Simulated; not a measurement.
# Molecular dynamics of CH$_{5}$FMgO (part 1 of 3)

The run: molecular dynamics of CH$_{5}$FMgO. Method and program: UKS B3LYP-D4/cc-pVDZ.

It belongs to a series of runs on one base structure; here: dynamics from the highest image of the converged band. Figures and captions count atoms from 1; the log counts them from 0 in places.

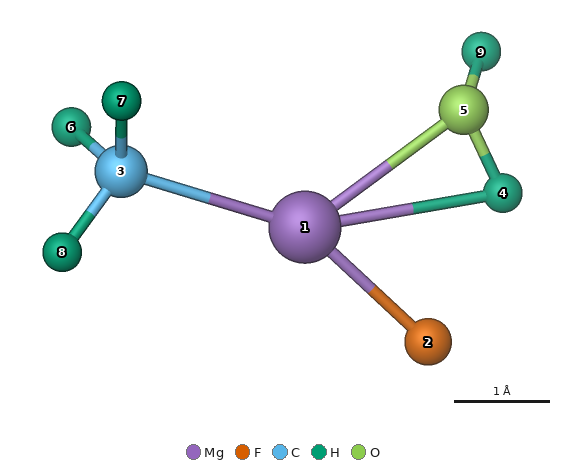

Fig. 1: The starting structure (ball-and-stick view, seen at a tilt; atoms are numbered from 1 in the order of the input). Sticks mark near contacts. Bond lengths as drawn: C–H 1.11 Å, C–Mg 2.08 Å, F–Mg 1.83 Å, H–Mg 2.19 Å, H–O 0.97 to 1.00 Å and Mg–O 2.11 Å.

### Summary

```csv
quantity,value
outcome,finished
mean temperature over the second half,163 K
trajectory,"200 steps, 100 fs"
ensemble,nve
temperature in the input,300.0 K
time step,0.5 fs
potential energy (last step),−11330.1766 eV
mean-field energy (last step),−11330.0206 eV
largest force (length of the vector) (last step),2.307 eV/Å
hardware,"2 threads of Intel Xeon (Sapphire Rapids), 16 GiB of memory available, shared host"
wall time,6.3 min (CPU time 12 min)
peak memory,0.24 GiB
```

So short a trajectory is not equilibrated.

### The input
```yaml
crystal:
  periodic: [false, false, false]
  atoms:
    - { symbol: Mg, position_ang: [0.220368, -0.481089, -0.263374] }
    - { symbol: F, position_ang: [0.494413, -1.489397, -1.761342] }
    - { symbol: C, position_ang: [-0.011441, -0.173253, 1.783434] }
    - { symbol: H, position_ang: [0.170571, 0.12732, -2.36795] }
    - { symbol: O, position_ang: [0.038189, 0.940352, -1.807907] }
    - { symbol: H, position_ang: [-1.069243, -0.012195, 2.059488] }
    - { symbol: H, position_ang: [0.548782, 0.717077, 2.122894] }
    - { symbol: H, position_ang: [0.35163, -1.031144, 2.378215] }
    - { symbol: H, position_ang: [-0.743268, 1.40213, -2.143357] }
magnetization:
  spin_polarized: true
basis:
  gaussian: { orbitals: cc-pVDZ }
hamiltonian:
  xc: b3lyp
  dispersion: d4
md:
  timestep: 0.5
  n_steps: 200
  ensemble: nve
  temperature: 300.0
  initial_velocities: maxwell_boltzmann
  seed: 8866
```

Launched with:
```bash
dft run input.yaml --threads 2 --pin off --max-ram 3072MiB --backend cpu --events-out ev --progress --plain --runs-dir out
```

### Log
```
Engine: dft, x86_64-unknown-linux-gnu
Functional definition: B3LYP
  parameter a0 = 0.2
  parameter ax = 0.72
  parameter ac = 0.81
  exchange = (1 - a0 - ax)*slater_x + ax*b88_x + a0*exact_x
  correlation = (1 - ac)*vwn_rpa_c + ac*lyp_c
902 factors; integrals over basis functions are off by at most 4.3e-4 eV
mean field evaluation 1: about -11318.6543 eV, gradient 5.3e1 eV
mean field evaluation 2: about -11302.9999 eV, gradient 7.8e1 eV
mean field evaluation 4: about -11330.0637 eV, gradient 5.1e0 eV
mean field evaluation 8: about -11330.1806 eV, gradient 1.1e-1 eV
mean field -11330.18069129 eV, -416.3764605327 hartree, gradient 2.0e-5 eV, S^2 0.000000; 0 other end points of the search recorded, 0 dependent functions left out
the calculation of the forces begins
reference -11330.18097382 eV, -416.3764709154 hartree; 20, 20 occupied and 65, 65 virtual orbitals, 902 factors
md step     0: t =     0.00 fs  T =   300.0 K  F+E_penalty+E_count = -11330.33695774 eV  E_kin = 0.271446 eV  conserved = -11330.06551174 eV  (27 SCF iters)
these checks for a lower state are left out or cut short: starts, cluster_reference, orbital_swaps, neighbouring_geometries, increment
902 factors; integrals over basis functions are off by at most 4.2e-4 eV
mean field evaluation 16: about -11330.1442 eV, gradient 5.6e-1 eV
mean field -11330.17582285 eV, -416.3762816206 hartree, gradient 1.5e-5 eV, S^2 0.000000; 0 other end points of the search recorded, 0 dependent functions left out
the calculation of the forces begins
reference -11330.17610532 eV, -416.3762920014 hartree; 20, 20 occupied and 65, 65 virtual orbitals, 902 factors
md step     1: t =     0.50 fs  T =   294.5 K  F+E_penalty+E_count = -11330.33189787 eV  E_kin = 0.266457 eV  conserved = -11330.06544129 eV  (31 SCF iters, 15 dispersion substeps)
[... from here on the SCF iterations and repeated set-up lines of each step are left out, up to the last step ...]
md step     2: t =     1.00 fs  T =   280.0 K  F+E_penalty+E_count = -11330.31852636 eV  E_kin = 0.253327 eV  conserved = -11330.06519894 eV  (31 SCF iters, 15 dispersion substeps)
md step     3: t =     1.50 fs  T =   260.7 K  F+E_penalty+E_count = -11330.30073579 eV  E_kin = 0.235878 eV  conserved = -11330.06485752 eV  (31 SCF iters, 15 dispersion substeps)
md step     4: t =     2.00 fs  T =   242.4 K  F+E_penalty+E_count = -11330.28389524 eV  E_kin = 0.219348 eV  conserved = -11330.06454678 eV  (25 SCF iters, 15 dispersion substeps)
md step     5: t =     2.50 fs  T =   230.4 K  F+E_penalty+E_count = -11330.27284173 eV  E_kin = 0.208443 eV  conserved = -11330.06439824 eV  (25 SCF iters, 15 dispersion substeps)
md step     6: t =     3.00 fs  T =   227.0 K  F+E_penalty+E_count = -11330.26988492 eV  E_kin = 0.205412 eV  conserved = -11330.06447252 eV  (24 SCF iters, 15 dispersion substeps)
md step     7: t =     3.50 fs  T =   231.2 K  F+E_penalty+E_count = -11330.27389149 eV  E_kin = 0.209168 eV  conserved = -11330.06472363 eV  (24 SCF iters, 15 dispersion substeps)
md step     8: t =     4.00 fs  T =   238.7 K  F+E_penalty+E_count = -11330.28096852 eV  E_kin = 0.215938 eV  conserved = -11330.06503035 eV  (24 SCF iters, 15 dispersion substeps)
md step     9: t =     4.50 fs  T =   244.3 K  F+E_penalty+E_count = -11330.28629519 eV  E_kin = 0.221029 eV  conserved = -11330.06526667 eV  (24 SCF iters, 15 dispersion substeps)
md step    10: t =     5.00 fs  T =   243.9 K  F+E_penalty+E_count = -11330.28606913 eV  E_kin = 0.220712 eV  conserved = -11330.06535722 eV  (31 SCF iters, 15 dispersion substeps)
md step    11: t =     5.50 fs  T =   235.9 K  F+E_penalty+E_count = -11330.27872248 eV  E_kin = 0.213432 eV  conserved = -11330.06529051 eV  (31 SCF iters, 15 dispersion substeps)
md step    12: t =     6.00 fs  T =   221.1 K  F+E_penalty+E_count = -11330.26516046 eV  E_kin = 0.200058 eV  conserved = -11330.06510292 eV  (26 SCF iters, 15 dispersion substeps)
md step    13: t =     6.50 fs  T =   202.7 K  F+E_penalty+E_count = -11330.24823091 eV  E_kin = 0.183375 eV  conserved = -11330.06485589 eV  (25 SCF iters, 15 dispersion substeps)
md step    14: t =     7.00 fs  T =   184.7 K  F+E_penalty+E_count = -11330.23176258 eV  E_kin = 0.167143 eV  conserved = -11330.06461916 eV  (24 SCF iters, 15 dispersion substeps)
md step    15: t =     7.50 fs  T =   171.3 K  F+E_penalty+E_count = -11330.21945297 eV  E_kin = 0.154996 eV  conserved = -11330.06445723 eV  (24 SCF iters, 15 dispersion substeps)
md step    16: t =     8.00 fs  T =   165.1 K  F+E_penalty+E_count = -11330.21383864 eV  E_kin = 0.149423 eV  conserved = -11330.06441543 eV  (24 SCF iters, 15 dispersion substeps)
md step    17: t =     8.50 fs  T =   167.0 K  F+E_penalty+E_count = -11330.21557747 eV  E_kin = 0.151070 eV  conserved = -11330.06450710 eV  (24 SCF iters, 15 dispersion substeps)
md step    18: t =     9.00 fs  T =   175.2 K  F+E_penalty+E_count = -11330.22323940 eV  E_kin = 0.158531 eV  conserved = -11330.06470880 eV  (24 SCF iters, 15 dispersion substeps)
md step    19: t =     9.50 fs  T =   186.5 K  F+E_penalty+E_count = -11330.23367632 eV  E_kin = 0.168709 eV  conserved = -11330.06496739 eV  (24 SCF iters, 15 dispersion substeps)
md step    20: t =    10.00 fs  T =   196.3 K  F+E_penalty+E_count = -11330.24286397 eV  E_kin = 0.177649 eV  conserved = -11330.06521452 eV  (28 SCF iters, 15 dispersion substeps)
md step    21: t =    10.50 fs  T =   200.7 K  F+E_penalty+E_count = -11330.24698821 eV  E_kin = 0.181606 eV  conserved = -11330.06538203 eV  (25 SCF iters, 15 dispersion substeps)
md step    22: t =    11.00 fs  T =   196.8 K  F+E_penalty+E_count = -11330.24352687 eV  E_kin = 0.178111 eV  conserved = -11330.06541565 eV  (25 SCF iters, 15 dispersion substeps)
md step    23: t =    11.50 fs  T =   184.4 K  F+E_penalty+E_count = -11330.23209502 eV  E_kin = 0.166805 eV  conserved = -11330.06529032 eV  (25 SCF iters, 15 dispersion substeps)
md step    24: t =    12.00 fs  T =   165.5 K  F+E_penalty+E_count = -11330.21479923 eV  E_kin = 0.149770 eV  conserved = -11330.06502924 eV  (24 SCF iters, 15 dispersion substeps)
md step    25: t =    12.50 fs  T =   144.9 K  F+E_penalty+E_count = -11330.19582306 eV  E_kin = 0.131109 eV  conserved = -11330.06471386 eV  (24 SCF iters, 15 dispersion substeps)
md step    26: t =    13.00 fs  T =   127.8 K  F+E_penalty+E_count = -11330.18012731 eV  E_kin = 0.115663 eV  conserved = -11330.06446474 eV  (24 SCF iters, 15 dispersion substeps)
md step    27: t =    13.50 fs  T =   118.5 K  F+E_penalty+E_count = -11330.17159202 eV  E_kin = 0.107205 eV  conserved = -11330.06438713 eV  (24 SCF iters, 15 dispersion substeps)
md step    28: t =    14.00 fs  T =   118.2 K  F+E_penalty+E_count = -11330.17142265 eV  E_kin = 0.106911 eV  conserved = -11330.06451139 eV  (24 SCF iters, 15 dispersion substeps)
md step    29: t =    14.50 fs  T =   124.8 K  F+E_penalty+E_count = -11330.17769175 eV  E_kin = 0.112916 eV  conserved = -11330.06477542 eV  (24 SCF iters, 15 dispersion substeps)
md step    30: t =    15.00 fs  T =   134.0 K  F+E_penalty+E_count = -11330.18627193 eV  E_kin = 0.121208 eV  conserved = -11330.06506382 eV  (24 SCF iters, 15 dispersion substeps)
md step    31: t =    15.50 fs  T =   140.7 K  F+E_penalty+E_count = -11330.19259315 eV  E_kin = 0.127323 eV  conserved = -11330.06526979 eV  (25 SCF iters, 15 dispersion substeps)
md step    32: t =    16.00 fs  T =   141.4 K  F+E_penalty+E_count = -11330.19331071 eV  E_kin = 0.127976 eV  conserved = -11330.06533518 eV  (25 SCF iters, 15 dispersion substeps)
md step    33: t =    16.50 fs  T =   134.8 K  F+E_penalty+E_count = -11330.18726038 eV  E_kin = 0.122005 eV  conserved = -11330.06525497 eV  (25 SCF iters, 15 dispersion substeps)
md step    34: t =    17.00 fs  T =   122.2 K  F+E_penalty+E_count = -11330.17558734 eV  E_kin = 0.110525 eV  conserved = -11330.06506277 eV  (25 SCF iters, 15 dispersion substeps)
md step    35: t =    17.50 fs  T =   106.6 K  F+E_penalty+E_count = -11330.16124147 eV  E_kin = 0.096426 eV  conserved = -11330.06481538 eV  (24 SCF iters, 15 dispersion substeps)
md step    36: t =    18.00 fs  T =    92.3 K  F+E_penalty+E_count = -11330.14807858 eV  E_kin = 0.083498 eV  conserved = -11330.06458059 eV  (24 SCF iters, 15 dispersion substeps)
md step    37: t =    18.50 fs  T =    83.3 K  F+E_penalty+E_count = -11330.13977710 eV  E_kin = 0.075354 eV  conserved = -11330.06442352 eV  (25 SCF iters, 15 dispersion substeps)
md step    38: t =    19.00 fs  T =    82.2 K  F+E_penalty+E_count = -11330.13880162 eV  E_kin = 0.074412 eV  conserved = -11330.06438955 eV  (24 SCF iters, 15 dispersion substeps)
md step    39: t =    19.50 fs  T =    89.7 K  F+E_penalty+E_count = -11330.14568440 eV  E_kin = 0.081195 eV  conserved = -11330.06448986 eV  (25 SCF iters, 15 dispersion substeps)
md step    40: t =    20.00 fs  T =   104.1 K  F+E_penalty+E_count = -11330.15884629 eV  E_kin = 0.094148 eV  conserved = -11330.06469834 eV  (24 SCF iters, 15 dispersion substeps)
md step    41: t =    20.50 fs  T =   121.6 K  F+E_penalty+E_count = -11330.17500670 eV  E_kin = 0.110046 eV  conserved = -11330.06496106 eV  (24 SCF iters, 15 dispersion substeps)
md step    42: t =    21.00 fs  T =   138.0 K  F+E_penalty+E_count = -11330.19004007 eV  E_kin = 0.124829 eV  conserved = -11330.06521154 eV  (25 SCF iters, 15 dispersion substeps)
md step    43: t =    21.50 fs  T =   148.8 K  F+E_penalty+E_count = -11330.20004212 eV  E_kin = 0.134658 eV  conserved = -11330.06538391 eV  (28 SCF iters, 15 dispersion substeps)
md step    44: t =    22.00 fs  T =   151.4 K  F+E_penalty+E_count = -11330.20238539 eV  E_kin = 0.136962 eV  conserved = -11330.06542384 eV  (25 SCF iters, 15 dispersion substeps)
md step    45: t =    22.50 fs  T =   145.1 K  F+E_penalty+E_count = -11330.19656917 eV  E_kin = 0.131266 eV  conserved = -11330.06530329 eV  (25 SCF iters, 15 dispersion substeps)
md step    46: t =    23.00 fs  T =   132.2 K  F+E_penalty+E_count = -11330.18461821 eV  E_kin = 0.119577 eV  conserved = -11330.06504147 eV  (25 SCF iters, 15 dispersion substeps)
md step    47: t =    23.50 fs  T =   117.2 K  F+E_penalty+E_count = -11330.17072174 eV  E_kin = 0.106002 eV  conserved = -11330.06471933 eV  (24 SCF iters, 15 dispersion substeps)
md step    48: t =    24.00 fs  T =   105.5 K  F+E_penalty+E_count = -11330.15993389 eV  E_kin = 0.095470 eV  conserved = -11330.06446358 eV  (24 SCF iters, 15 dispersion substeps)
md step    49: t =    24.50 fs  T =   101.5 K  F+E_penalty+E_count = -11330.15621974 eV  E_kin = 0.091829 eV  conserved = -11330.06439035 eV  (24 SCF iters, 15 dispersion substeps)
md step    50: t =    25.00 fs  T =   106.3 K  F+E_penalty+E_count = -11330.16070476 eV  E_kin = 0.096168 eV  conserved = -11330.06453703 eV  (24 SCF iters, 15 dispersion substeps)
md step    51: t =    25.50 fs  T =   117.5 K  F+E_penalty+E_count = -11330.17112241 eV  E_kin = 0.106286 eV  conserved = -11330.06483610 eV  (24 SCF iters, 15 dispersion substeps)
md step    52: t =    26.00 fs  T =   130.1 K  F+E_penalty+E_count = -11330.18283505 eV  E_kin = 0.117680 eV  conserved = -11330.06515495 eV  (24 SCF iters, 15 dispersion substeps)
md step    53: t =    26.50 fs  T =   138.7 K  F+E_penalty+E_count = -11330.19085199 eV  E_kin = 0.125485 eV  conserved = -11330.06536737 eV  (24 SCF iters, 15 dispersion substeps)
md step    54: t =    27.00 fs  T =   139.7 K  F+E_penalty+E_count = -11330.19178381 eV  E_kin = 0.126378 eV  conserved = -11330.06540602 eV  (24 SCF iters, 15 dispersion substeps)
md step    55: t =    27.50 fs  T =   132.2 K  F+E_penalty+E_count = -11330.18492724 eV  E_kin = 0.119654 eV  conserved = -11330.06527316 eV  (24 SCF iters, 15 dispersion substeps)
md step    56: t =    28.00 fs  T =   118.5 K  F+E_penalty+E_count = -11330.17227523 eV  E_kin = 0.107252 eV  conserved = -11330.06502349 eV  (24 SCF iters, 15 dispersion substeps)
md step    57: t =    28.50 fs  T =   102.7 K  F+E_penalty+E_count = -11330.15768500 eV  E_kin = 0.092946 eV  conserved = -11330.06473925 eV  (24 SCF iters, 15 dispersion substeps)
md step    58: t =    29.00 fs  T =    89.6 K  F+E_penalty+E_count = -11330.14558840 eV  E_kin = 0.081082 eV  conserved = -11330.06450604 eV  (25 SCF iters, 15 dispersion substeps)
md step    59: t =    29.50 fs  T =    83.2 K  F+E_penalty+E_count = -11330.13963932 eV  E_kin = 0.075250 eV  conserved = -11330.06438968 eV  (25 SCF iters, 15 dispersion substeps)
md step    60: t =    30.00 fs  T =    85.4 K  F+E_penalty+E_count = -11330.14167120 eV  E_kin = 0.077253 eV  conserved = -11330.06441776 eV  (26 SCF iters, 15 dispersion substeps)
md step    61: t =    30.50 fs  T =    95.8 K  F+E_penalty+E_count = -11330.15125180 eV  E_kin = 0.086677 eV  conserved = -11330.06457446 eV  (25 SCF iters, 15 dispersion substeps)
md step    62: t =    31.00 fs  T =   111.7 K  F+E_penalty+E_count = -11330.16592036 eV  E_kin = 0.101110 eV  conserved = -11330.06481078 eV  (24 SCF iters, 15 dispersion substeps)
md step    63: t =    31.50 fs  T =   129.2 K  F+E_penalty+E_count = -11330.18195239 eV  E_kin = 0.116889 eV  conserved = -11330.06506375 eV  (25 SCF iters, 15 dispersion substeps)
md step    64: t =    32.00 fs  T =   143.8 K  F+E_penalty+E_count = -11330.19536235 eV  E_kin = 0.130090 eV  conserved = -11330.06527227 eV  (24 SCF iters, 15 dispersion substeps)
md step    65: t =    32.50 fs  T =   152.0 K  F+E_penalty+E_count = -11330.20289302 eV  E_kin = 0.137509 eV  conserved = -11330.06538440 eV  (25 SCF iters, 15 dispersion substeps)
md step    66: t =    33.00 fs  T =   152.0 K  F+E_penalty+E_count = -11330.20285412 eV  E_kin = 0.137492 eV  conserved = -11330.06536262 eV  (29 SCF iters, 15 dispersion substeps)
md step    67: t =    33.50 fs  T =   144.2 K  F+E_penalty+E_count = -11330.19570077 eV  E_kin = 0.130504 eV  conserved = -11330.06519664 eV  (25 SCF iters, 15 dispersion substeps)
md step    68: t =    34.00 fs  T =   131.8 K  F+E_penalty+E_count = -11330.18414518 eV  E_kin = 0.119222 eV  conserved = -11330.06492322 eV  (24 SCF iters, 15 dispersion substeps)
md step    69: t =    34.50 fs  T =   119.2 K  F+E_penalty+E_count = -11330.17252406 eV  E_kin = 0.107890 eV  conserved = -11330.06463449 eV  (24 SCF iters, 15 dispersion substeps)
md step    70: t =    35.00 fs  T =   111.5 K  F+E_penalty+E_count = -11330.16534413 eV  E_kin = 0.100893 eV  conserved = -11330.06445068 eV  (24 SCF iters, 15 dispersion substeps)
md step    71: t =    35.50 fs  T =   111.6 K  F+E_penalty+E_count = -11330.16544655 eV  E_kin = 0.100988 eV  conserved = -11330.06445887 eV  (24 SCF iters, 15 dispersion substeps)
md step    72: t =    36.00 fs  T =   119.4 K  F+E_penalty+E_count = -11330.17269876 eV  E_kin = 0.108040 eV  conserved = -11330.06465874 eV  (24 SCF iters, 15 dispersion substeps)
md step    73: t =    36.50 fs  T =   131.6 K  F+E_penalty+E_count = -11330.18400303 eV  E_kin = 0.119043 eV  conserved = -11330.06496030 eV  (24 SCF iters, 15 dispersion substeps)
md step    74: t =    37.00 fs  T =   143.0 K  F+E_penalty+E_count = -11330.19465208 eV  E_kin = 0.129415 eV  conserved = -11330.06523676 eV  (24 SCF iters, 15 dispersion substeps)
md step    75: t =    37.50 fs  T =   149.1 K  F+E_penalty+E_count = -11330.20026956 eV  E_kin = 0.134882 eV  conserved = -11330.06538719 eV  (24 SCF iters, 15 dispersion substeps)
md step    76: t =    38.00 fs  T =   147.0 K  F+E_penalty+E_count = -11330.19839448 eV  E_kin = 0.133024 eV  conserved = -11330.06537022 eV  (24 SCF iters, 15 dispersion substeps)
md step    77: t =    38.50 fs  T =   137.0 K  F+E_penalty+E_count = -11330.18917165 eV  E_kin = 0.123969 eV  conserved = -11330.06520313 eV  (25 SCF iters, 15 dispersion substeps)
md step    78: t =    39.00 fs  T =   121.8 K  F+E_penalty+E_count = -11330.17512196 eV  E_kin = 0.110178 eV  conserved = -11330.06494410 eV  (24 SCF iters, 15 dispersion substeps)
md step    79: t =    39.50 fs  T =   105.6 K  F+E_penalty+E_count = -11330.16024571 eV  E_kin = 0.095574 eV  conserved = -11330.06467175 eV  (24 SCF iters, 15 dispersion substeps)
md step    80: t =    40.00 fs  T =    93.2 K  F+E_penalty+E_count = -11330.14878563 eV  E_kin = 0.084321 eV  conserved = -11330.06446417 eV  (24 SCF iters, 15 dispersion substeps)
md step    81: t =    40.50 fs  T =    88.0 K  F+E_penalty+E_count = -11330.14399249 eV  E_kin = 0.079615 eV  conserved = -11330.06437732 eV  (24 SCF iters, 15 dispersion substeps)
md step    82: t =    41.00 fs  T =    91.5 K  F+E_penalty+E_count = -11330.14723529 eV  E_kin = 0.082806 eV  conserved = -11330.06442951 eV  (24 SCF iters, 15 dispersion substeps)
```
